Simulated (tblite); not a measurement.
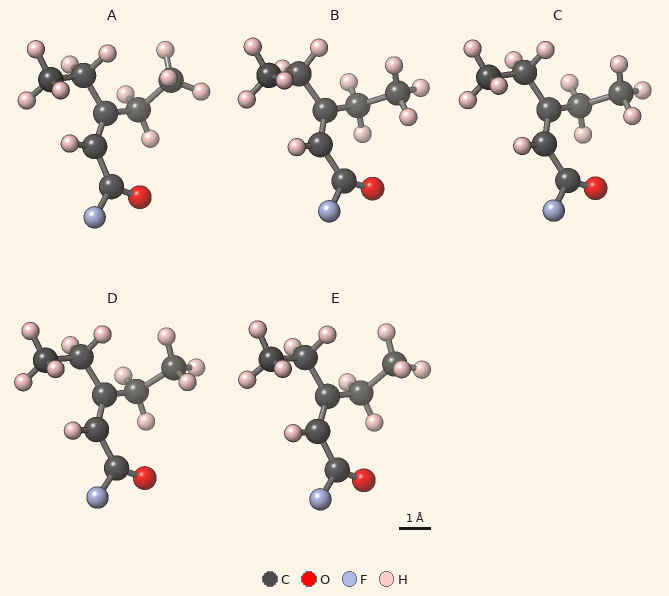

5 geometries from one relaxation of C7H11FO, in shuffled order. The picture is a ball-and-stick view, seen at a tilt.

Level of theory: tblite 0.8.0, GFN2-xTB geometry optimisation, gas phase. 

Q: Put them in the order of the run, from the start to the converged end.

A: A, E, D, C, B. They are steps 0, 33, 79, 111, 172, at +76.6 kJ/mol, +6.42 kJ/mol, +3.66 kJ/mol, +1.61 kJ/mol relative to the last. The energy falls by 76.6 kJ/mol in 172 geometry steps. The largest move after the best rigid fit is that of an H atom, 1.44 Å. By element the largest moves are H 1.44 Å, C 0.46 Å, F 0.44 Å, O 0.44 Å. Among the contacts that change: C–O 1.255 → 1.188 Å, C–H 1.137 → 1.092 Å, C–C 1.300 → 1.345 Å, C–H 1.104 → 1.079 Å. Among the angles between lasting bonds that change: C–C–F 118.3° → 109.8°, C–C–H 102.3° → 109.2°, C–C–O 126.4° → 132.4°. Among other motions, groups turn about C–C by about 45°, C–C by about 30°.
